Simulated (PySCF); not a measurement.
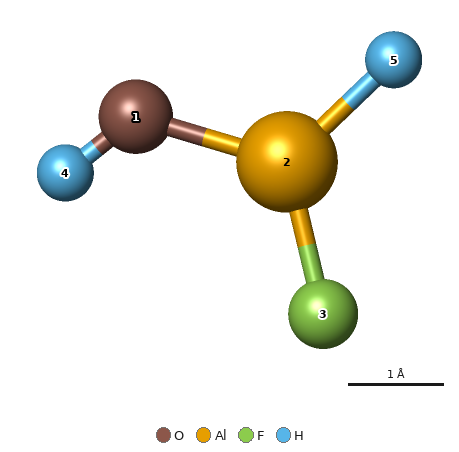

The structure (ball-and-stick view, seen at a tilt; atoms are numbered from 1 in the order of the input). Sticks mark near contacts.

## AlH₂OF: single-point calculation

The run: single-point calculation of AlH₂OF. Method and program: RKS B3LYP-D4/def2-TZVPP, density fitting (PySCF 2.14.0).

The geometry is a minimum found at another level. The geometry comes from this level: PBE0-D4/def2-TZVP.

**The input**
```python
import json, numpy as np
from pyscf import gto, scf, dft, mp, cc
EV, BOHR = 27.211386245988, 0.529177210903
mol = gto.M(atom="""
O -0.723673 0.766931 -0.454876
Al 0.529580 -0.174322 0.156616
F 0.219246 -1.676957 0.759688
H -1.642231 0.506266 -0.490999
H 1.992623 0.373465 0.154410
""", basis="def2-tzvpp", charge=0, spin=0, max_memory=4335, verbose=0)
def mean_field(mol, dm=None):
    mf = dft.RKS(mol, xc="b3lypg").density_fit()
    mf.conv_tol = 1e-9; mf.grids.level = 4
    mf.kernel(dm0=dm)
    if not mf.converged: mf = mf.newton().run(mf.mo_coeff, mf.mo_occ)
    assert mf.converged
    return mf
def d4(mol):
    from pyscf.dispersion.dftd4 import DFTD4Dispersion
    real = gto.M(atom=[(mol.atom_pure_symbol(i), mol.atom_coord(i)) for i in range(5)], unit='B', charge=mol.charge, spin=None, basis='def2-svp', verbose=0)
    r = DFTD4Dispersion(real, xc="b3lyp", atm=True).get_dispersion(grad=True); return r["energy"], r["gradient"]
def energy_and_gradient(mol, dm=None):
    mf = mean_field(mol, dm); e, g = d4(mol)
    return mf, (mf.e_tot + e) * EV, (mf.nuc_grad_method().kernel()[:5] + g) * EV / BOHR
out = {}
mf = mean_field(mol); e = d4(mol)[0]
out.update(energy=(mf.e_tot + e) * EV, converged=True, dispersion=e * EV)
out['s2'] = mf.spin_square()[0]; out['nelec'] = mol.nelec
print(f"Total energy {out['energy']:.6f} eV, <S^2> {out['s2']:.4f}")
json.dump(out, open("out.json", "w"), default=float)
```

Launched with:
```bash
OMP_NUM_THREADS=2 python run.py
```

**What the program printed**
```
Total energy -11400.197508 eV, <S^2> 0.0000
```

**Summary**

| quantity | value |
| --- | --- |
| outcome | converged |
| total energy | −11400.1975 eV |
| dispersion energy | −0.0896 eV |
| hardware | 2 threads of AMD EPYC, 23 GiB of memory available, shared host |
| wall time | 4 s (CPU time 6.8 s) |
| peak memory | 0.5 GiB |
